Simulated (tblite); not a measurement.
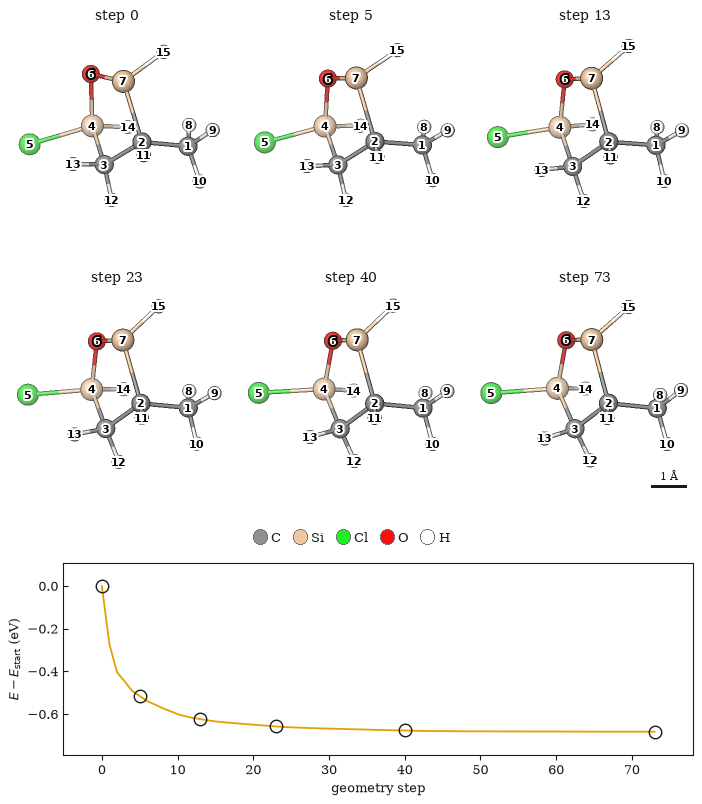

Frames of a relaxation of C3H8ClOSi2 (multiplicity 2), marked on the history of the run. The picture is a ball-and-stick view, seen at a tilt.

All numbers below come from GFN2-xTB geometry optimisation, gas phase (tblite). 

Q: Describe the path.

A: Cl5 moves most after the best rigid fit: 0.51 Å. By element the largest moves are Cl 0.51 Å, H 0.40 Å, O 0.27 Å, C 0.15 Å, Si 0.12 Å. Among the contacts that change: Si4–O6 1.719 → 1.626 Å, Si4–Cl5 2.085 → 2.005 Å, C2–Si7 1.859 → 1.934 Å, O6–Si7 1.722 → 1.662 Å. Among the angles between lasting bonds that change: Si4–O6–Si7 104.7° → 120.1°, C2–Si7–O6 106.9° → 97.8°, C2–Si7–H15 109.4° → 116.8°. Over 73 geometry steps the energy falls by 0.682 eV. Cost: 0.62 s on 1 thread of Arm Neoverse V1, on a shared host. From step 0 to 5: O6 moves most (0.16 Å), energy −0.515 eV. From step 5 to 13: Cl and H atoms move most (0.16 Å), energy −0.108 eV. From step 13 to 23: Cl5 moves most (0.16 Å), energy −0.034 eV. From step 23 to 40: Cl5 moves most (0.15 Å), energy −0.019 eV. From step 40 to 73: H10 moves most (0.11 Å), energy −0.006 eV.
